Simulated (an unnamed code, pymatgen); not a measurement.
**Indexing a powder pattern**

The list is the powder pattern of one crystalline phase, taken with neutrons of λ = 1.494 Å. It contains Ge and Be.

The pattern is calculated, not measured: kinematic powder neutron diffraction, constant wavelength, bound coherent scattering lengths of natural elements, Lorentz factor 1/(sin² θ cos θ), nuclear scattering alone (pymatgen; no thermal factor). In this Laue class inequivalent planes fall at the same angle; a line is named by one strong member, which may differ between radiations. Listed are the 25 strongest lines between 5° and 75°.

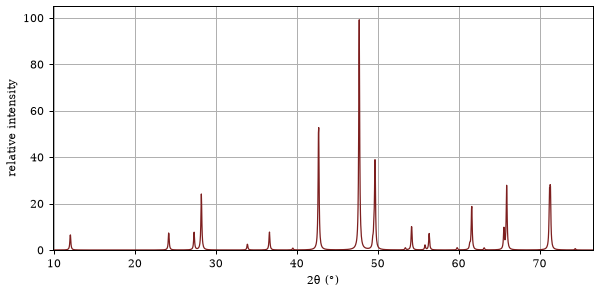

| 2θ (°) | I |
| --- | --- |
| 12.024 | 6.9 |
| 24.184 | 7.6 |
| 27.317 | 7.6 |
| 28.216 | 24.1 |
| 33.904 | 2.6 |
| 36.627 | 7.8 |
| 39.514 | 0.8 |
| 42.702 | 55.6 |
| 47.719 | 100.0 |
| 49.396 | 2.9 |
| 49.538 | 5.8 |
| 49.674 | 40.3 |
| 53.421 | 0.9 |
| 54.197 | 10.7 |
| 55.858 | 2.1 |
| 56.363 | 7.1 |
| 59.819 | 1.0 |
| 61.385 | 2.0 |
| 61.621 | 19.5 |
| 63.161 | 0.9 |
| 65.600 | 8.8 |
| 65.942 | 27.6 |
| 71.234 | 20.1 |
| 71.343 | 23.3 |
| 74.413 | 0.6 |

Find the lattice, the cell and the symmetry.

A cell with hexagonal axes accounts for every line: 1/d² = 4(h² + hk + k²)/(3a²) + l²/c². Least squares over the listed lines gives 4/(3a²) = 0.097739 and 1/c² = 0.002184 Å⁻².

```
2θ (°)  1/d² obs     hkl  1/d² calc
12.024   0.01966     003    0.01966
24.184   0.07864     006    0.07864
27.317   0.09993     101    0.09992
28.216   0.10648     012    0.10648
33.904   0.15235     015    0.15235
36.627   0.17694     009    0.17694
39.514   0.20477     107    0.20478
42.702   0.23755     018    0.23754
47.719   0.29321     110    0.29322
49.396   0.31287     113    0.31288
49.538   0.31456  0 0 12    0.31456
49.674   0.31618  1 0 10    0.31618
53.421   0.36206  0 1 11    0.36206
54.197   0.37186     116    0.37186
55.858   0.39314     021    0.39314
56.363   0.39970     202    0.39970
59.819   0.44557     205    0.44557
61.385   0.46691  1 0 13    0.46691
61.621   0.47015     119    0.47016
63.161   0.49149  0 0 15    0.49150
65.600   0.52588  0 1 14    0.52589
65.942   0.53076     208    0.53076
71.234   0.60778  1 1 12    0.60778
71.343   0.60940  0 2 10    0.60940
74.413   0.65528  2 0 11    0.65527
```

Cell: a = 3.6935 Å, c = 21.3959 Å; volume 252.8 Å³.

All indices obey -h+k+l=3n, so the lattice is rhombohedrally centred (R). The space group sets no further condition on zones or rows. Absences alone leave R3, R-3, R32, R3m and R-3m; intensities must choose among them.

The lines alone don't give the cell's content. In the model, 3 formula units of Be5Ge2 fill the cell, 12.0 Å³ a site, density 3.75 g/cm³.

The structure behind the pattern is Be5Ge2 in R-3m (no. 166):

```csv
site,atom,x,y,z
6c,Ge,0,0,0.7565
3a,Be,0,0,0
6c,Be,0,0,0.8582
6c,Be,2/3,1/3,0.6820
```

A made-up structure: cell and coordinates come from a r2SCAN relaxation of a made-up starting structure.

Measured cost of the runs behind these results (Be5Ge2), all on 4 threads of AMD EPYC 9B45 (Zen 5), shared host:

| program | run | level | atoms | k-mesh | cutoff | wall time |
| --- | --- | --- | --- | --- | --- | --- |
| pymatgen | neutron powder pattern | – | – | – | – | 1 s |
| unnamed code | cell relaxation | r2SCAN | 7 | 8×8×8 | 500 eV | 16 s |

[Logs are printed without paths, hosts, clocks, repeated set-up lines and the standing remarks that a program may print on its own settings, such as how far it seeks lower states.]

[A formula made up here can match a known compound.]
